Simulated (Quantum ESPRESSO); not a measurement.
# Complex bands of CsCl (caesium chloride type) under compression and tension, part 3 of 4

Aim: the equilibrium lattice constant of CsCl (caesium chloride type), and how gap and tunnelling decay along [001] change around it.

Quantum ESPRESSO 7.5; plane-wave DFT, PBE, GBRV ultrasoft pseudopotentials.

So far: The starting structure; SCF with pw.x, a = 3.892 Å; Complex band structure, a = 3.892 Å; Self-consistent run, a = 4.016 Å.

The structure was built from a prototype and need not be the compound's stable phase.

## 5. Complex bands with pwcond.x, a = 4.016 Å

Level of this step: complex band structure by pwcond; plane-wave DFT, PBE, GBRV ultrasoft pseudopotentials (Quantum ESPRESSO).

The input, a1.cbs.in:

```
&inputcond
  outdir = './out'
  prefixl = 'a1.scf'
  band_file = 'a1.cbs'
  ikind = 0
  ewind = 4.0
  epsproj = 1e-05
  nz1 = 7
  energy0 = 7.02
  denergy = -0.27
/
3
  0.00000000 0.00000000 1.00000000
  0.50000000 0.00000000 1.00000000
  0.50000000 0.50000000 1.00000000
31
```

Run with:

```sh
> OMP_NUM_THREADS=1 mpirun -n 2 pwcond.x -in a1.cbs.in > a1.cbs.out
```

The program printed:

```text
[banner, memory and clock lines left out]
Program PWCOND v.7.5 starts
[citation notice left out]

[...]
./out/a1.scf.save/

[...]
negative rho (up, down):  1.529E-02 0.000E+00
     Reading collected, re-writing distributed wavefunctions

===== INPUT FILE containing the left lead =====

     GEOMETRY:

     lattice parameter (alat)  =       7.5891  a.u.
     the volume                =     437.0969 (a.u.)^3
     the cross section         =      57.5950 (a.u.)^2
     l of the unit cell        =       1.0000 (alat)
[...]
-0.2589956  -0.0000000  -0.8100000
 Left moving states:
   k1(2pi/a)   k2(2pi/a)   E-Ef (eV)
   0.2267214  -0.0000000  -0.8100000
   0.2267214  -0.0000000  -0.8100000
   0.2589956  -0.0000000  -0.8100000

---  E-Ef =   -1.0800000  k =    0.5000000   0.5000000
---  ie =         31  ik =          3
 Nchannels of the left tip =            3
 Right moving states:
   k1(2pi/a)   k2(2pi/a)   E-Ef (eV)
  -0.3300178  -0.0000000  -1.0800000
  -0.3300178  -0.0000000  -1.0800000
  -0.3430093  -0.0000000  -1.0800000
 Left moving states:
   k1(2pi/a)   k2(2pi/a)   E-Ef (eV)
   0.3300178  -0.0000000  -1.0800000
   0.3300178  -0.0000000  -1.0800000
   0.3430092  -0.0000000  -1.0800000

[...]
```

It took 49 s on 2 MPI ranks of Intel Xeon Platinum 8488C (Sapphire Rapids), shared host; peak memory 0.17 GiB.

Numbers from this step:

```
peak of the smallest κ at the zone centre : 0.378 Å⁻¹
energy of the peak at the zone centre     : 2.43 eV
peak of the smallest κ at (1/2, 0)        : 0.604 Å⁻¹
peak of the smallest κ at (1/2, 1/2)      : 0.403 Å⁻¹
```

K across = (0, 0) in the cell's reciprocal vectors; values within 0.0025 1/Å of each other count once, columns are sorted by size at each energy, a dash where no further value was kept. Table of Im kz of the slowest decaying states by energy, zero at the highest filled level of the SCF mesh:

```
energy (eV)  decay 1 (Å⁻¹)  decay 2 (Å⁻¹)  decay 3 (Å⁻¹)
      -1.08          0.571          0.576           1.37
      -0.54          0.366          0.568           1.32
       0.00          0.023          0.026          0.556
       0.27          0.188          0.435          0.549
       0.81          0.293          0.531           0.69
       1.35          0.343           0.51           0.96
       1.89          0.368          0.484          0.968
       2.16          0.375          0.469          0.968
       2.70          0.377          0.436          0.896
       3.24          0.367          0.397          0.803
       3.78          0.342           0.35          0.696
       4.05          0.319          0.329          0.634
       4.59          0.248          0.281          0.486
       5.13           0.13          0.207          0.253
       5.67          0.831           1.24           1.26
       5.94          0.812           1.20           1.23
       6.48          0.051          0.771           1.13
       7.02          0.207          0.724           1.05
```

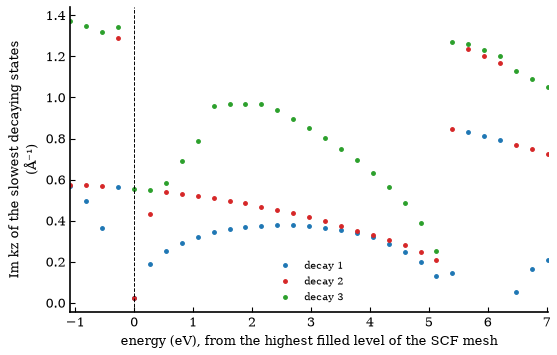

Im kz of the slowest decaying states, plotted against energy.

## 6. Ground state, a = 4.14 Å

The input, a2.scf.in:

```
&control
  prefix = 'a2.scf'
  outdir = './out'
  pseudo_dir = './pseudo'
  calculation = 'scf'
  tprnfor = .true.
/
&system
  ibrav = 0
  nat = 2
  ntyp = 2
  ecutwfc = 40
  ecutrho = 200
  occupations = 'fixed'
  nbnd = 12
/
&electrons
  conv_thr = 1e-09
  mixing_beta = 0.6
  electron_maxstep = 120
/
ATOMIC_SPECIES
  Cs  132.9055  cs_pbe_v1.uspp.F.UPF
  Cl  35.4500  cl_pbe_v1.4.uspp.F.UPF
CELL_PARAMETERS angstrom
  4.14000000000000 0.00000000000000 0.00000000000000
  0.00000000000000 4.14000000000000 0.00000000000000
  0.00000000000000 0.00000000000000 4.14000000000000
ATOMIC_POSITIONS crystal
  Cs  0.000000000000 0.000000000000 0.000000000000
  Cl  0.500000000000 0.500000000000 0.500000000000
K_POINTS automatic
  6 6 6 0 0 0
```

Run with:

```sh
> OMP_NUM_THREADS=1 mpirun -n 2 pw.x -nk 2 -in a2.scf.in > a2.scf.out
```

The program printed:

```text
[banner, memory and clock lines left out]
Program PWSCF v.7.5 starts
[...]
Message from routine setup:
[...]
number of electrons       =        16.00
     number of Kohn-Sham states=           12
     kinetic-energy cutoff     =      40.0000  Ry
     charge density cutoff     =     200.0000  Ry
[...]
number of k points=    20
[...]
Dense  grid:    22983 G-vectors     FFT dimensions: (  36,  36,  36)
[...]
negative rho (up, down):  1.550E-02 0.000E+00
     Starting wfcs are   17 randomized atomic wfcs
[...]
negative rho (up, down):  1.590E-02 0.000E+00
[...]
estimated scf accuracy    <       0.07997669 Ry
[...]
negative rho (up, down):  1.531E-02 0.000E+00
[...]
estimated scf accuracy    <       0.01251932 Ry
[...]
negative rho (up, down):  1.501E-02 0.000E+00
[...]
estimated scf accuracy    <       0.00060014 Ry
[...]
negative rho (up, down):  1.505E-02 0.000E+00
[...]
estimated scf accuracy    <       0.00001169 Ry
[...]
negative rho (up, down):  1.506E-02 0.000E+00
[...]
estimated scf accuracy    <       0.00000045 Ry
[...]
negative rho (up, down):  1.505E-02 0.000E+00
[...]
estimated scf accuracy    <       0.00000001 Ry
[...]
negative rho (up, down):  1.505E-02 0.000E+00
[...]
highest occupied, lowest unoccupied level (ev):     2.9334    8.1505
!    total energy              =     -96.64090700 Ry
     estimated scf accuracy    <          5.0E-10 Ry
[...]
one-electron contribution =      -6.95904850 Ry
     hartree contribution      =      10.17283315 Ry
     xc contribution           =     -39.79274527 Ry
     ewald contribution        =     -60.06194638 Ry
     convergence has been achieved in   7 iterations
     negative rho (up, down):  1.505E-02 0.000E+00
[...]
Total force =     0.000000     Total SCF correction =     0.000000
[...]
```

Wall time 4.4 s (2 MPI ranks); peak memory 0.2 GiB; 8.4 s of CPU time.

Read from the output:

- free energy: -1314.8665 eV
- valence top, on the run's zero: 2.933 eV
- conduction bottom, on the run's zero: 8.150 eV
- gap by band count: 5.217 eV

The run needed 7 iterations to bring the estimated error under 1e-09 Ry.

## 7. Complex bands with pwcond.x, a = 4.14 Å

a2.cbs.in, as its differences from the input of step 5:

```diff
@@ -2,4 +2,4 @@
   outdir = './out'
-  prefixl = 'a1.scf'
-  band_file = 'a1.cbs'
+  prefixl = 'a2.scf'
+  band_file = 'a2.cbs'
   ikind = 0
```

Run with:

```sh
> OMP_NUM_THREADS=1 mpirun -n 2 pwcond.x -in a2.cbs.in > a2.cbs.out
```

The program printed:

```text
[banner, memory and clock lines left out]
Program PWCOND v.7.5 starts
[citation notice left out]

[...]
./out/a2.scf.save/

[...]
negative rho (up, down):  1.505E-02 0.000E+00
     Reading collected, re-writing distributed wavefunctions

===== INPUT FILE containing the left lead =====

     GEOMETRY:

     lattice parameter (alat)  =       7.8235  a.u.
     the volume                =     478.8479 (a.u.)^3
     the cross section         =      61.2066 (a.u.)^2
     l of the unit cell        =       1.0000 (alat)
[...]
---  ie =         30  ik =          3
 Nchannels of the left tip =            3
 Right moving states:
   k1(2pi/a)   k2(2pi/a)   E-Ef (eV)
  -0.2848519  -0.0000000  -0.8100000
  -0.2848519  -0.0000000  -0.8100000
  -0.3199359  -0.0000000  -0.8100000
 Left moving states:
   k1(2pi/a)   k2(2pi/a)   E-Ef (eV)
   0.2848519  -0.0000000  -0.8100000
   0.2848519  -0.0000000  -0.8100000
   0.3199359  -0.0000000  -0.8100000

---  E-Ef =   -1.0800000  k =    0.5000000   0.5000000
---  ie =         31  ik =          3
 Nchannels of the left tip =            0
 Right moving states:
   k1(2pi/a)   k2(2pi/a)   E-Ef (eV)
 Left moving states:
   k1(2pi/a)   k2(2pi/a)   E-Ef (eV)

[...]
```

It took 55 s on 2 MPI ranks; peak memory 0.17 GiB; 1.8 min of CPU time.

Numbers from this step:

* peak of the smallest κ at the zone centre: 0.376 Å⁻¹
* energy of the peak at the zone centre: 2.16 eV
* peak of the smallest κ at (1/2, 0): 0.602 Å⁻¹
* peak of the smallest κ at (1/2, 1/2): 0.416 Å⁻¹

K across = (0, 0) in the cell's reciprocal vectors; values within 0.0025 1/Å of each other count once, columns are sorted by size at each energy, a dash where no further value was kept. Table of Im kz of the slowest decaying states by energy, zero at the highest filled level of the SCF mesh:

```
energy (eV)  decay 1 (Å⁻¹)  decay 2 (Å⁻¹)  decay 3 (Å⁻¹)
      -1.08          0.599          0.647           1.39
      -0.54          0.471           0.59           1.33
       0.00          0.025          0.033          0.577
       0.27          0.197          0.487          0.569
       0.81          0.303          0.551          0.772
       1.35          0.351          0.529          0.967
       2.16          0.376          0.488          0.973
       2.70          0.372          0.456          0.916
       3.24          0.354          0.417          0.825
       3.78          0.319          0.371          0.721
       4.59          0.226          0.276          0.522
       5.13          0.088          0.167          0.314
       5.67          0.823           1.20           1.21
       6.48          0.083          0.759           1.09
       7.02          0.223          0.709           1.01
```

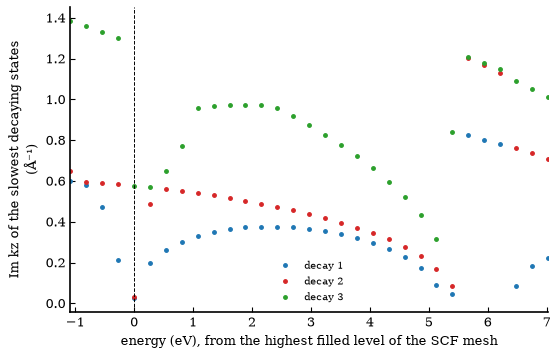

Im kz of the slowest decaying states, plotted against energy.

K across = (1/2, 0) in the cell's reciprocal vectors; values within 0.0025 1/Å of each other count once, columns are sorted by size at each energy, a dash where no further value was kept. The Im kz of the slowest decaying states by energy, zero at the highest filled level of the SCF mesh:

```
energy (eV)  decay 1 (Å⁻¹)  decay 2 (Å⁻¹)  decay 3 (Å⁻¹)
      -1.08          0.654          0.824           0.95
      -0.54          0.471          0.576          0.874
       0.00          0.257          0.354          0.365
       0.27          0.446          0.454          0.519
       0.81           0.54          0.543          0.681
       1.35          0.579          0.593          0.679
       2.16          0.602          0.618          0.666
       2.70          0.582          0.604          0.613
       3.24          0.542          0.593          0.599
       3.78            0.5          0.545          0.559
       4.59          0.428          0.448          0.478
       5.13           0.36           0.37          0.392
       5.67          0.231          0.245          0.296
       6.48          0.458          0.483           0.51
       7.02          0.166          0.389          0.413
```

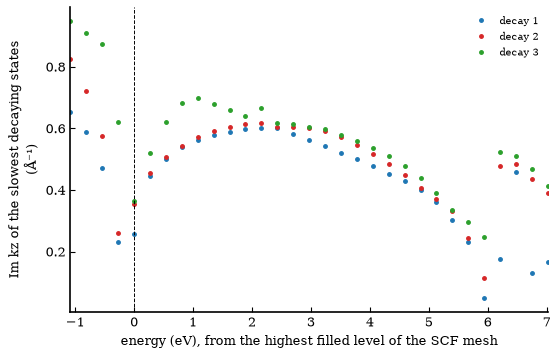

Im kz of the slowest decaying states, plotted against energy.

K across = (1/2, 1/2) in the cell's reciprocal vectors; values within 0.0025 1/Å of each other count once, columns are sorted by size at each energy, a dash where no further value was kept. The Im kz of the slowest decaying states by energy, zero at the highest filled level of the SCF mesh:

```
energy (eV)  decay 1 (Å⁻¹)  decay 2 (Å⁻¹)  decay 3 (Å⁻¹)
      -1.08          0.076          0.091           0.58
      -0.54          0.575           1.53           2.02
       0.00          0.102          0.357          0.566
       0.27          0.229          0.435           0.56
       0.81          0.333          0.537          0.546
       1.35          0.382          0.528          0.604
       1.89          0.407          0.506          0.654
       2.16          0.413          0.494          0.674
       2.70          0.416          0.466          0.711
       3.24          0.407          0.433          0.746
       3.78          0.387          0.394          0.791
       4.05          0.371           0.84          0.915
       4.59          0.319          0.333          0.842
       5.13          0.251          0.276          0.801
       5.67          0.149          0.182          0.753
       5.94          0.027          0.092          0.725
       6.48          0.662           1.41           1.49
       7.02          0.583           1.35           1.42
```

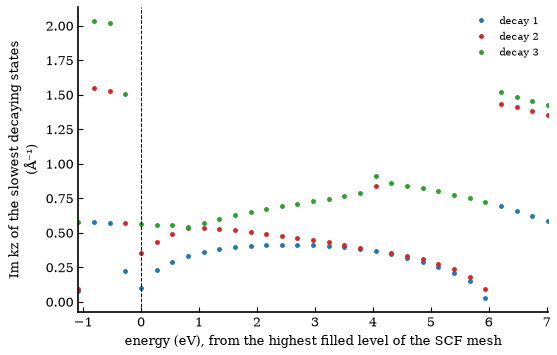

Im kz of the slowest decaying states against energy.

## 8. SCF with pw.x, a = 4.264 Å

a3.scf.in, as its differences from the input of step 6:

```diff
@@ -1,3 +1,3 @@
 &control
-  prefix = 'a2.scf'
+  prefix = 'a3.scf'
   outdir = './out'
@@ -25,5 +25,5 @@
 CELL_PARAMETERS angstrom
-  4.14000000000000 0.00000000000000 0.00000000000000
-  0.00000000000000 4.14000000000000 0.00000000000000
-  0.00000000000000 0.00000000000000 4.14000000000000
+  4.26400000000000 0.00000000000000 0.00000000000000
+  0.00000000000000 4.26400000000000 0.00000000000000
+  0.00000000000000 0.00000000000000 4.26400000000000
 ATOMIC_POSITIONS crystal
```

Run with:

```sh
> OMP_NUM_THREADS=1 mpirun -n 2 pw.x -nk 2 -in a3.scf.in > a3.scf.out
```

The program printed:

```text
[banner, memory and clock lines left out]
Program PWSCF v.7.5 starts
[...]
Message from routine setup:
[...]
number of electrons       =        16.00
     number of Kohn-Sham states=           12
     kinetic-energy cutoff     =      40.0000  Ry
     charge density cutoff     =     200.0000  Ry
[...]
number of k points=    20
[...]
Dense  grid:    24885 G-vectors     FFT dimensions: (  40,  40,  40)
[...]
negative rho (up, down):  1.576E-02 0.000E+00
     Starting wfcs are   17 randomized atomic wfcs
[...]
negative rho (up, down):  1.616E-02 0.000E+00
[...]
estimated scf accuracy    <       0.08693858 Ry
[...]
negative rho (up, down):  1.554E-02 0.000E+00
[...]
estimated scf accuracy    <       0.01469588 Ry
[...]
negative rho (up, down):  1.523E-02 0.000E+00
[...]
estimated scf accuracy    <       0.00069276 Ry
[...]
negative rho (up, down):  1.527E-02 0.000E+00
[...]
estimated scf accuracy    <       0.00000889 Ry
[...]
negative rho (up, down):  1.528E-02 0.000E+00
[...]
estimated scf accuracy    <       0.00000053 Ry
[...]
negative rho (up, down):  1.527E-02 0.000E+00
[...]
estimated scf accuracy    <          8.0E-09 Ry
[...]
negative rho (up, down):  1.527E-02 0.000E+00
[...]
highest occupied, lowest unoccupied level (ev):     2.2302    7.0686
!    total energy              =     -96.64095454 Ry
     estimated scf accuracy    <          4.0E-10 Ry
[...]
one-electron contribution =      -9.60078630 Ry
     hartree contribution      =      11.03433354 Ry
     xc contribution           =     -39.75919736 Ry
     ewald contribution        =     -58.31530441 Ry
     convergence has been achieved in   7 iterations
     negative rho (up, down):  1.527E-02 0.000E+00
[...]
Total force =     0.000000     Total SCF correction =     0.000000
[...]
```

Run time: 5.8 s. Hardware: 2 MPI ranks; peak memory 0.18 GiB.

This step gave:

* free energy: -1314.8672 eV
* valence top, on the run's zero: 2.230 eV
* conduction bottom, on the run's zero: 7.069 eV
* gap by band count: 4.838 eV

## 9. Complex bands with pwcond.x, a = 4.264 Å

a3.cbs.in, as its differences from the input of step 7:

```diff
@@ -2,4 +2,4 @@
   outdir = './out'
-  prefixl = 'a2.scf'
-  band_file = 'a2.cbs'
+  prefixl = 'a3.scf'
+  band_file = 'a3.cbs'
   ikind = 0
```

Run with:

```sh
> OMP_NUM_THREADS=1 mpirun -n 2 pwcond.x -in a3.cbs.in > a3.cbs.out
```

The program printed:

```text
[banner, memory and clock lines left out]
Program PWCOND v.7.5 starts
[citation notice left out]

[...]
./out/a3.scf.save/

[...]
negative rho (up, down):  1.527E-02 0.000E+00
     Reading collected, re-writing distributed wavefunctions

===== INPUT FILE containing the left lead =====

     GEOMETRY:

     lattice parameter (alat)  =       8.0578  a.u.
     the volume                =     523.1765 (a.u.)^3
     the cross section         =      64.9280 (a.u.)^2
     l of the unit cell        =       1.0000 (alat)
[...]
---  ie =         30  ik =          3
 Nchannels of the left tip =            3
 Right moving states:
   k1(2pi/a)   k2(2pi/a)   E-Ef (eV)
  -0.3895043  -0.0000000  -0.8100000
  -0.3895043  -0.0000000  -0.8100000
  -0.4110249  -0.0000000  -0.8100000
 Left moving states:
   k1(2pi/a)   k2(2pi/a)   E-Ef (eV)
   0.3895043  -0.0000000  -0.8100000
   0.3895043  -0.0000000  -0.8100000
   0.4110248  -0.0000000  -0.8100000

---  E-Ef =   -1.0800000  k =    0.5000000   0.5000000
---  ie =         31  ik =          3
 Nchannels of the left tip =            0
 Right moving states:
   k1(2pi/a)   k2(2pi/a)   E-Ef (eV)
 Left moving states:
   k1(2pi/a)   k2(2pi/a)   E-Ef (eV)

[...]
```

Elapsed: 62 s, on 2 MPI ranks; peak memory 0.15 GiB.

Read from the output:

| Property | Result |
| --- | --- |
| peak of the smallest κ at (1/2, 1/2) | 0.429 Å⁻¹ |

K across = (0, 0) in the cell's reciprocal vectors; values within 0.0025 1/Å of each other count once, columns are sorted by size at each energy, a dash where no further value was kept. Im kz of the slowest decaying states against energy, zero at the highest filled level of the SCF mesh:

```
energy (eV)  decay 1 (Å⁻¹)  decay 2 (Å⁻¹)  decay 3 (Å⁻¹)
      -1.08          0.171          0.621          0.712
      -0.54          0.555           0.61           1.32
       0.00           0.02          0.023          0.596
       0.27          0.205          0.545          0.587
       0.81          0.312          0.568          0.925
       1.35          0.358          0.545          0.973
       1.89          0.375          0.519          0.978
       2.16          0.376          0.504          0.976
       2.70          0.365          0.472          0.927
       3.24          0.338          0.434          0.838
       3.78           0.29          0.388          0.735
       4.05          0.257          0.361          0.678
       4.59          0.151          0.292          0.541
       5.13          0.186          0.342          0.851
       5.67          0.812           1.16           1.17
       5.94          0.791           1.13           2.20
       6.48          0.128          0.744           1.05
       7.02          0.241          0.689          0.965
```

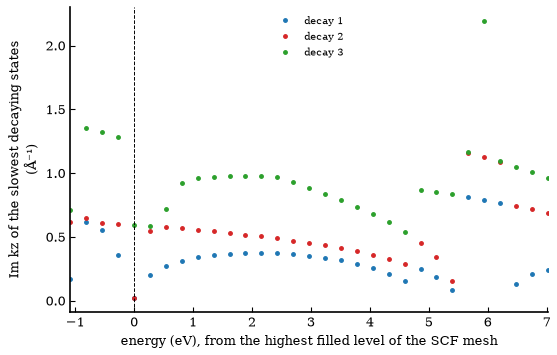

Im kz of the slowest decaying states, plotted against energy.

(Continued in part 4 of 4.)

[Logs are printed without paths, hosts, clocks, repeated set-up lines and the standing remarks that a program may print on its own settings, such as how far it seeks lower states.]

[Hosts, paths, dates, database ids (printed as entryN), source tags and the programs' standing remarks are cut or masked in the printed files.]

[Maps of the electrostatic potential energy from the unnamed code leave out the sawtooth potential of an applied field or a dipole correction, so their vacuum need not be flat; planar profiles and work functions include it.]
